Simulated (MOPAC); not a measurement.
# PM6-D3 run of CH3NO (formaldoxime)

What is the adiabatic ionisation energy of CH3NO (formaldoxime) at PM6-D3? 

The results are computed with MOPAC 23.2.5.

2 further runs of the same task are left out: 2 set aside as unsound or not needed.

## (1) The molecule

CH3NO: 6 atoms, total charge 0, spin state singlet. As SMILES, `C=NO`. All atoms were displaced at random from a relaxed shape. The run starts from this shape.

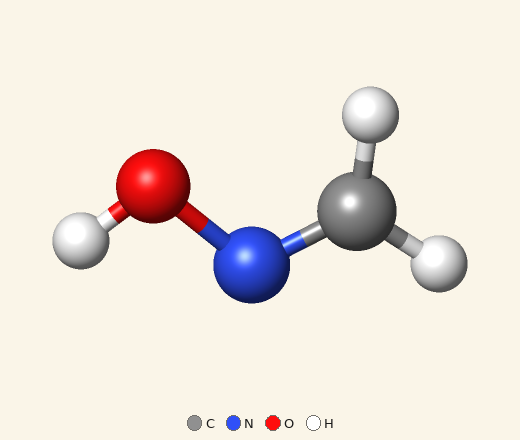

Viewed from a chosen angle; carbon grey, nitrogen blue, oxygen red, hydrogen white.

## (2) A structure relaxation at PM6-D3

The input, job.mop:

```
PM6-D3 PRECISE EF GNORM=0.02 GRADIENTS CYCLES=300 DISP AUX(PRECISION=6) THREADS=1
CH3NO charge 0

C     -0.625562 +1     0.262845 +1    -0.534815 +1
N     -0.066126 +1    -0.591031 +1     0.181271 +1
O      1.103049 +1    -0.071516 +1     0.769557 +1
H     -1.561136 +1    -0.037345 +1    -1.009695 +1
H     -0.265609 +1     1.285924 +1    -0.671974 +1
H      1.416195 +1    -0.838442 +1     1.257756 +1
```

Started as:

```
$ mopac job.mop
```

job.out:

```text
MOPAC v23.2.5
PM6-D3 CALCULATION RESULTS
[...]
 *  GNORM      - EXIT WHEN GRADIENT NORM DROPS BELOW 0.020
[...]
           Empirical Formula: C H3 N O  =     6 atoms
      MOLECULAR POINT GROUP   :   Cs
[...]
 CYCLE:     1 TIME:   0.000 TIME LEFT:  2.00D  GRAD.:   116.760 HEAT:  5.332462
[...]
 CYCLE:    20 TIME:   0.000 TIME LEFT:  2.00D  GRAD.:     0.018 HEAT:  1.752204
[...]
     SCF FIELD WAS ACHIEVED
[...]
                              SUM =          1.75220 KCAL/MOL = FINAL HEAT OF FORMATION
          TOTAL ENERGY            =       -632.59977 EV
          ELECTRONIC ENERGY       =      -1521.41887 EV
          CORE-CORE REPULSION     =        888.81910 EV
          COSMO AREA              =         78.43 SQUARE ANGSTROMS
          COSMO VOLUME            =         59.30 CUBIC ANGSTROMS
          GRADIENT NORM           =          0.01819          =       0.00743 PER ATOM
          IONIZATION POTENTIAL    =         10.486548 EV
          HOMO LUMO ENERGIES (EV) =        -10.487  0.511
          NO. OF FILLED LEVELS    =          9
          MOLECULAR WEIGHT        =         45.0408         POINT GROUP:  Cs
[...]
                             CARTESIAN COORDINATES
   1    C       -0.648192949     0.281436329    -0.545128256
   2    N       -0.045185608    -0.588529860     0.194150651
   3    O        1.114219055    -0.090386197     0.778311781
   4    H       -1.570855148    -0.021420791    -1.046321454
   5    H       -0.344784371     1.311052190    -0.738990182
   6    H        1.460646653    -0.877814061     1.314106369
           Empirical Formula: C H3 N O  =     6 atoms
      MOLECULAR POINT GROUP   :   Cs
[...]
              NET ATOMIC CHARGES AND DIPOLE CONTRIBUTIONS
  ATOM NO.   TYPE          CHARGE      No. of ELECS.   s-Pop       p-Pop
    1          C          -0.257360        4.2574     1.13130     3.12606
    2          N          -0.038832        5.0388     1.74860     3.29023
    3          O          -0.386536        6.3865     1.87603     4.51051
    4          H           0.188943        0.8111     0.81106
    5          H           0.173041        0.8270     0.82696
    6          H           0.320744        0.6793     0.67926
 DIPOLE           X         Y         Z       TOTAL
 POINT-CHG.    -0.721    -0.352    -0.347     0.874
 HYBRID         0.441     0.690     0.029     0.819
 SUM           -0.280     0.337    -0.317     0.541
[...]
 * JOB ENDED NORMALLY *
[...]
```

It took 0.06 s on 1 thread of Arm Neoverse N1, shared host.

The path in brief:

```
step  energy from the first frame kept (eV)  largest force (eV/Å)
   0                                 0.0000                3.4921
   1                                -0.0680                1.8447
   2                                -0.1216                0.7983
   3                                -0.1377                0.6394
   4                                -0.1459                0.2965
   5                                -0.1503                0.2337
   6                                -0.1527                0.1265
   7                                -0.1535                0.0752
   8                                -0.1540                0.0839
   9                                -0.1547                0.0769
  10                                -0.1551                0.0314
  11                                -0.1552                0.0078
  12                                -0.1552                0.0069
  13                                -0.1552                0.0080
  14                                -0.1552                0.0083
  15                                -0.1552                0.0065
  16                                -0.1553                0.0041
  17                                -0.1553                0.0023
  18                                -0.1553                0.0007
  19                                -0.1553                0.0005
```

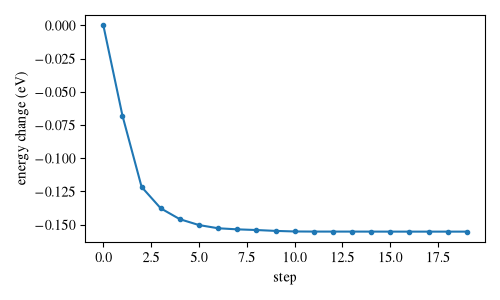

Energy along the run.

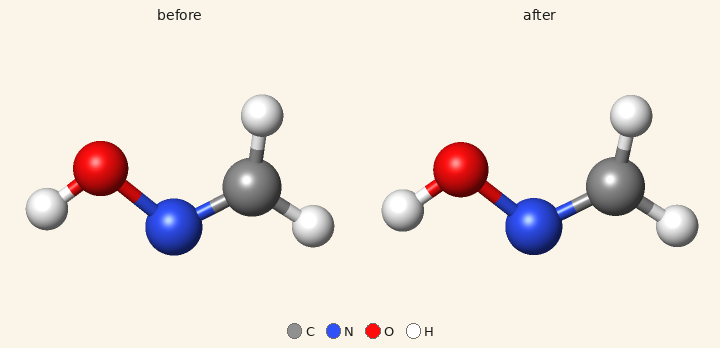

Before and after, at one scale.

After the run. Bond lengths: C1–N2 1.291 Å, N2–O3 1.391 Å, C1–H4 1.093 Å, C1–H5 1.091 Å, O3–H6 1.013 Å. Angles: C1–N2–O3 112.9°, N2–C1–H4 118.0°, N2–C1–H5 127.4°, N2–O3–H6 103.2°, H4–C1–H5 114.5°.

## (3) The doublet cation: a geometry optimisation at PM6-D3

The input, mol.mop:

```
PM6-D3 GNORM=0.05 CYCLES=300 UHF DISP CHARGE=1 AUX(PRECISION=9) THREADS=1
optimise of CH3NO

C     -0.648193 1     0.281436 1    -0.545128 1
N     -0.045186 1    -0.588530 1     0.194151 1
O      1.114219 1    -0.090386 1     0.778312 1
H     -1.570855 1    -0.021421 1    -1.046321 1
H     -0.344784 1     1.311052 1    -0.738990 1
H      1.460647 1    -0.877814 1     1.314106 1
```

Started as:

```
$ mopac mol.mop
```

mol.out:

```text
MOPAC v23.2.5
PM6-D3 CALCULATION RESULTS
[...]
 *  GNORM      - EXIT WHEN GRADIENT NORM DROPS BELOW 0.050
[...]
           Empirical Formula: C H3 N O  =     6 atoms
      MOLECULAR POINT GROUP   :   Cs
[...]
 CYCLE:     1 TIME:   0.008 TIME LEFT:  2.00D  GRAD.:   101.846 HEAT:  235.9629
[...]
 CYCLE:    43 TIME:   0.000 TIME LEFT:  2.00D  GRAD.:     0.043 HEAT:  217.0050
[...]
     SCF FIELD WAS ACHIEVED
[...]
                              SUM =        217.00498 KCAL/MOL = FINAL HEAT OF FORMATION
          TOTAL ENERGY            =       -623.26720 EV
          ELECTRONIC ENERGY       =      -1510.57984 EV
          CORE-CORE REPULSION     =        887.31265 EV
          COSMO AREA              =         78.85 SQUARE ANGSTROMS
          COSMO VOLUME            =         58.87 CUBIC ANGSTROMS
          GRADIENT NORM           =          0.04281          =       0.01748 PER ATOM
          IONIZATION POTENTIAL    =         17.606822 EV
          ALPHA SOMO LUMO (EV)    =        -17.607 -6.662
          BETA  SOMO LUMO (EV)    =        -18.497 -7.722
          NO. OF ALPHA ELECTRONS  =          9
          NO. OF BETA  ELECTRONS  =          8
          MOLECULAR WEIGHT        =         45.0408         POINT GROUP:  C1
[...]
                             CARTESIAN COORDINATES
   1    C       -0.720704408     0.308481369    -0.526429273
   2    N        0.092430448    -0.417184806     0.110898265
   3    O        1.234948266    -0.350171462     0.706988090
   4    H       -1.543147029    -0.170845066    -1.123117431
   5    H       -0.747049884     1.424667223    -0.569626746
   6    H        1.091493600    -0.539076290     1.751514520
           Empirical Formula: C H3 N O  =     6 atoms
      MOLECULAR POINT GROUP   :   C1
[...]
              NET ATOMIC CHARGES AND DIPOLE CONTRIBUTIONS
  ATOM NO.   TYPE          CHARGE      No. of ELECS.   s-Pop       p-Pop
    1          C          -0.108537        4.1085     1.16430     2.94423
    2          N           0.213292        4.7867     1.51624     3.27047
    3          O          -0.023700        6.0237     1.87986     4.14384
    4          H           0.281528        0.7185     0.71847
    5          H           0.267906        0.7321     0.73209
    6          H           0.369511        0.6305     0.63049
 DIPOLE           X         Y         Z       TOTAL
 POINT-CHG.    -1.974     0.846     0.461     2.196
 HYBRID         0.358     0.188     0.434     0.593
 SUM           -1.616     1.034     0.895     2.117
[...]
                    (S**2)  =    0.801818
[...]
 * JOB ENDED NORMALLY *
[...]
```

Wall time 0.12 s (1 thread of Arm Neoverse N1, shared host).

The path in brief:

```
step  energy from the first frame kept (eV)  largest force (eV/Å)
   0                                 0.0000                3.0282
   2                                -0.1525                1.1116
   4                                -0.1727                0.1222
   6                                -0.1761                0.1294
   8                                -0.1812                0.1028
  10                                -0.1877                0.1284
  12                                -0.2008                0.2599
  14                                -0.2369                0.4194
  16                                -0.2626                0.9275
  18                                -0.3353                1.3658
  20                                -0.3992                2.5163
  22                                -0.4773                2.7311
  24                                -0.6125                2.0846
  26                                -0.7231                0.9582
  28                                -0.7586                0.7258
  30                                -0.7882                0.4581
  32                                -0.8064                0.4049
  34                                -0.8166                0.2551
  36                                -0.8214                0.0852
  38                                -0.8221                0.0154
  40                                -0.8221                0.0016
  42                                -0.8221                0.0011
```

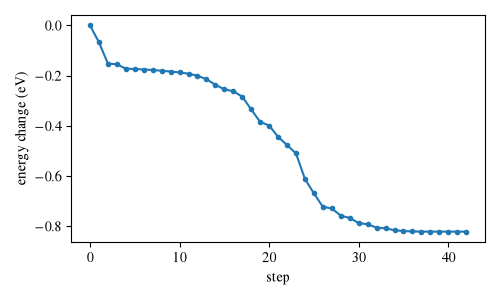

Energy along the run.

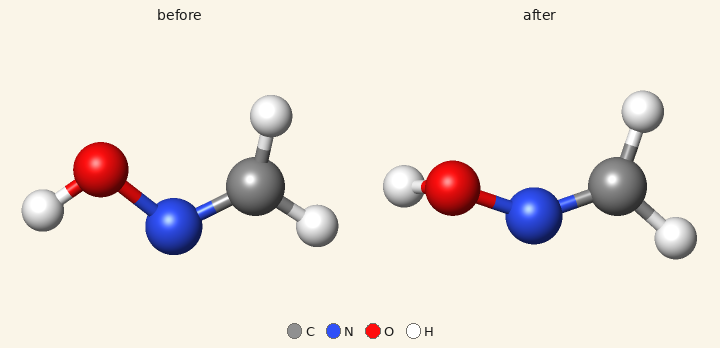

Before and after, at one scale.

After the run. Bond lengths: C1–N2 1.263 Å, N2–O3 1.290 Å, C1–H4 1.123 Å, C1–H5 1.117 Å, O3–H6 1.071 Å. Angles: C1–N2–O3 140.7°, N2–C1–H4 119.6°, N2–C1–H5 127.5°, N2–O3–H6 108.8°, H4–C1–H5 112.9°.

## (4) What came out

At PM6-D3:

```
                                                               quantity           value
                                 run 1, PM6-D3: total energy at the end    -23.24761 Eh
                                           run 1, PM6-D3: dipole moment          0.54 D
                                             run 1, PM6-D3: HOMO energy       -10.49 eV
                                             run 1, PM6-D3: LUMO energy         0.51 eV
                                           run 1, PM6-D3: HOMO–LUMO gap        11.00 eV
                                       run 1, PM6-D3: dispersion energy    -1.62 kJ/mol
                                       run 1, PM6-D3: heat of formation    1.8 kcal/mol
                                doublet cation: total energy at the end    -22.90465 Eh
                             doublet cation: HOMO energy (over α and β)       -17.61 eV
                             doublet cation: LUMO energy (over α and β)        -7.72 eV
                                      doublet cation: dispersion energy    -1.46 kJ/mol
                                      doublet cation: heat of formation  217.0 kcal/mol
                                                   doublet cation: ⟨S²⟩           0.802
adiabatic ionisation energy (to the doublet cation, no zero-point term)        9.334 eV
```

In words: The adiabatic ionisation energy (to the doublet cation, no zero-point term) is 9.33 eV (901 kJ/mol). The optimisation (run 1, PM6-D3) took 19 steps and changed the energy by -0.155 eV. The optimisation (doublet cation) took 42 steps and changed the energy by -0.822 eV.
